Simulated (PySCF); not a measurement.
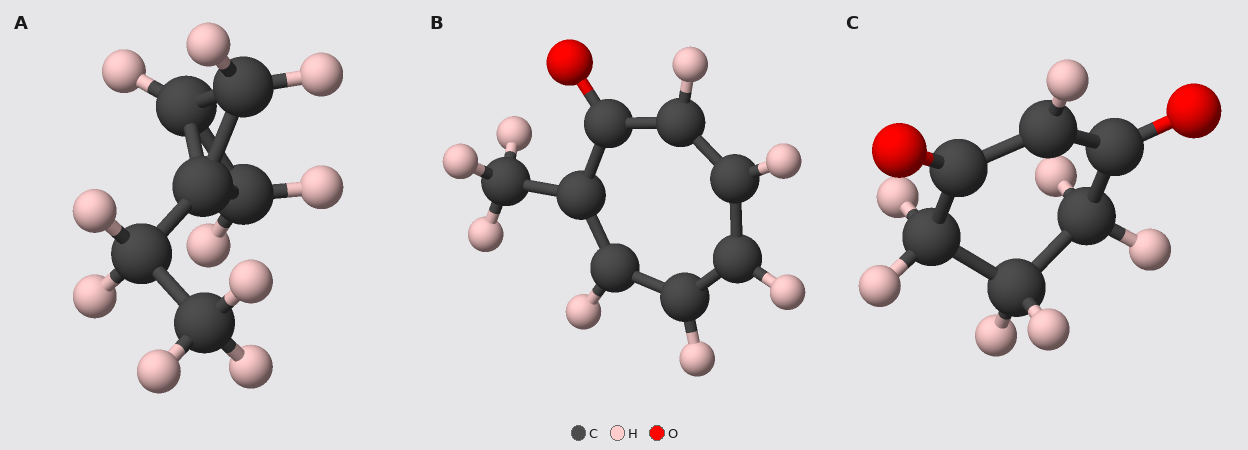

Simulated data, not a measurement (program: PySCF).

```xyz
15
charge -1, multiplicity 1
O     0.1117    2.7898    0.2530
C     0.1848    1.5512    0.1390
C     1.2881    0.7721    0.4998
C     1.3950   -0.6147    0.3593
O     2.3925   -1.2935    0.6704
C     0.1834   -1.3442   -0.2428
C    -1.1145   -0.6155    0.0620
C    -1.0187    0.8074   -0.4615
H     2.1401    1.2911    0.9227
H     0.1684   -2.3678    0.1444
H     0.3274   -1.4030   -1.3283
H    -1.2733   -0.5951    1.1445
H    -1.9673   -1.1384   -0.3933
H    -1.9259    1.3780   -0.2402
H    -0.8962    0.7908   -1.5508
```

Which panel shows the molecule in this file?

Answer. C. The file holds C6H7O2(-), `O=C1C=C([O-])CCC1`.

Timing: 3 timed runs behind this (inputs of 15 to 17 atoms) needed 40 to 49 s of wall time each, on one thread (processor not recorded).
